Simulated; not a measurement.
# ZnCd: the cost of one run

Computed with an electronic-structure code (DFT PBEsol, scalar-relativistic, plane waves, PAW, unless a step's input says otherwise).

## Step 1: The structure to begin with

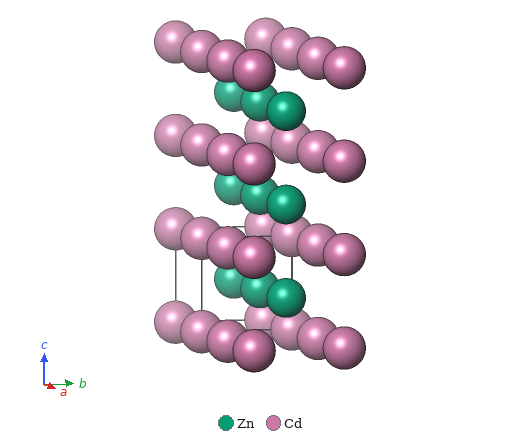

Start, viewed slightly off an axis; zinc teal, cadmium pink. 3×1×3 cells are drawn. Atoms on the faces are drawn again on the opposite ones.

Coordinates:

```cif
data_structure
_symmetry_space_group_name_H-M 'Pm-3m'
_symmetry_Int_Tables_number 221
_cell_length_a 3.3911
_cell_length_b 3.3911
_cell_length_c 3.3911
_cell_angle_alpha 90.000
_cell_angle_beta 90.000
_cell_angle_gamma 90.000
_cell_volume 39.00
loop_
_atom_site_label
_atom_site_type_symbol
_atom_site_symmetry_multiplicity
_atom_site_Wyckoff_symbol
_atom_site_fract_x
_atom_site_fract_y
_atom_site_fract_z
_atom_site_occupancy
Zn1 Zn 1 b 0.50000 0.50000 0.50000 1
Cd1 Cd 1 a 0.00000 0.00000 0.00000 1
```

The cell was made up by rule, so the compound may not exist in this form.

(A quick probe on a coarse mesh, which set the mesh and smearing, is not shown.)

## Step 3: Relaxing cell and atoms

File input.yaml:

```yaml
crystal:
  lattice:
    - [3.3910962548, 0.0, 0.0]
    - [0.0, 3.3910962548, 0.0]
    - [0.0, 0.0, 3.3910962548]
  atoms:
    - { symbol: Zn, position: [0.5, 0.5, 0.5] }
    - { symbol: Cd, position: [0.0, 0.0, 0.0] }
basis:
  ecutwfc: 420
kpoints:
  mp_grid: { grid: [12, 12, 12] }
hamiltonian:
  xc: pbesol
scf:
  occupations: { method: gaussian, width: 0.1 }
output:
  forces: true
  stress: true
  eigenvalues: true
relax:
  adjacent_minimum: "off"
  f_tol: 0.005
  max_steps: 80
  cell: { stress_tol: 0.05 }
```

What time and memory should one allow on 1 thread of an Arm CPU, shared host?

About 14 s, with a peak of 0.35 GiB.
